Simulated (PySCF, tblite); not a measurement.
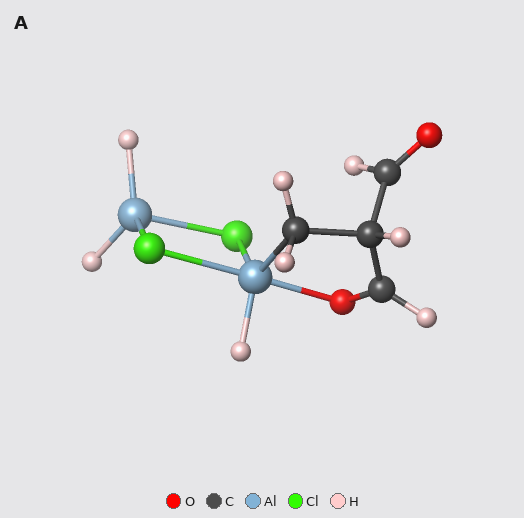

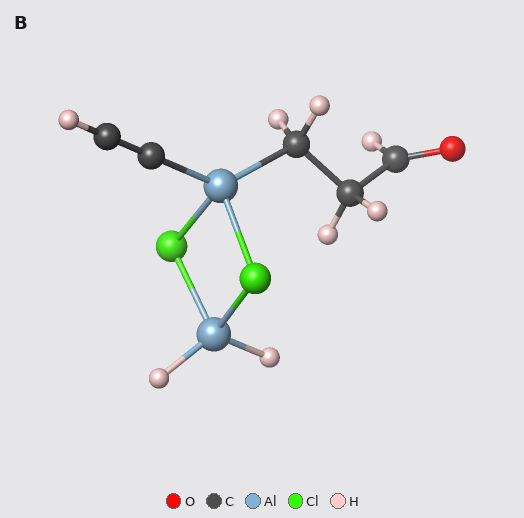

Two related species, optimised with GFN2-xTB; properties computed with PySCF 2.14.0. Both: charge 0, singlet.

Question: Identify both.

Answer: A is C4H8Al2Cl2O2, B is C5H8Al2Cl2O.

Compare them. With PBE0/pcSseg-1: dipole moment (D), HOMO–LUMO gap (eV), HOMO energy (Kohn–Sham orbital) (eV).

```
                            quantity      A      B
                   dipole moment (D)   4.16   2.97
                  HOMO–LUMO gap (eV)   4.62   6.28
HOMO energy (Kohn–Sham orbital) (eV)  −7.71  −7.33
```

Each is one conformer, and GFN2-xTB frequency runs at these geometries show minima.

The geometry is semi-empirical. Around Al such bond lengths and angles can be off by a tenth of an ångström or more and by several degrees, and values that hang on the shape move with them.

Wall times with 18 atoms in the input: PBE0/pcSseg-1 NMR shielding in PySCF (2 runs), 2.1 to 2.2 min each. They ran on one thread of Arm Neoverse N1. The hosts were shared, so the times are rough.
